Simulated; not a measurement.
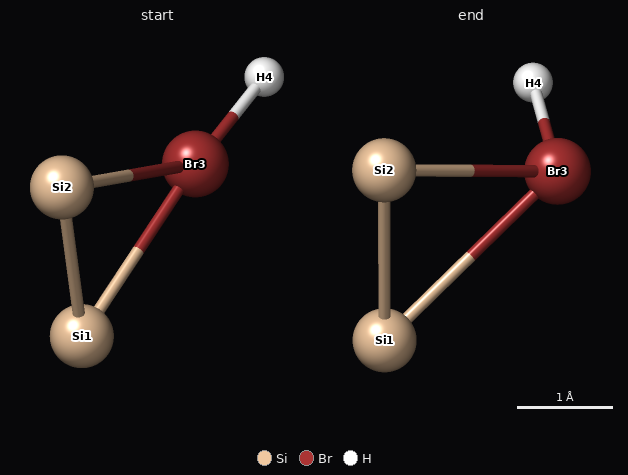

The structure of Si$_{2}$HBr before (left) and after (right) a relaxation, at one scale.

The picture is a ball-and-stick view, seen from a free direction.

All numbers below come from RKS PBE-D4/def2-SVP. Settings: force threshold 0.03 eV/Å; at most 250 steps.

> Describe what moved and what it gained.

Over 7 geometry steps the energy falls by 1.404 eV. Largest force component: 2.4 eV/Å at the start, 0.012 eV/Å at the end. The atom that moves furthest after the best rigid fit is Br3 (0.59 Å). By element the largest moves are Br 0.59 Å, H 0.49 Å, Si 0.29 Å. Among the contacts that change: Si1–Br3 2.338 → 2.575 Å, Si2–Br3 2.729 → 2.575 Å, Si1–Si2 2.150 → 2.288 Å, Br3–H4 1.510 → 1.526 Å. Bond angles that change, for instance: Si1–Br3–H4 161.9° → 114.9°, Si2–Br3–H4 147.4° → 115.0°, Si2–Si1–Br3 74.7° → 63.6°.

Timing: the run behind this (4 atoms in its input) took 9.5 s on 2 threads of Arm Neoverse V1. The command was `dft run in.yaml --threads 2 --pin off --events-out ev --progress --plain --max-ram 4352MiB`. The host was shared, so the time is rough. The program was a development build.
